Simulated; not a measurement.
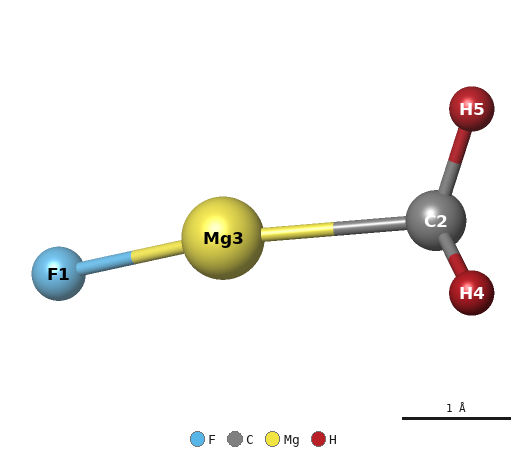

The species has charge −1 and is a spin singlet. The geometry was computed by an optimisation with PBE-D4/def2-SVPD. No frequency run is at hand to confirm it as a minimum.

Give these bond angles: Mg3–C2–H4, H4–C2–H5, F1–Mg3–C2.

```
    angle  degrees
Mg3–C2–H4    114.8
 H4–C2–H5    106.6
F1–Mg3–C2    160.2
```

Cost: the run behind this (5 atoms in its input) needed 48 s of wall time on 2 threads of Arm Neoverse V1. The host was shared, and the program was a development build.
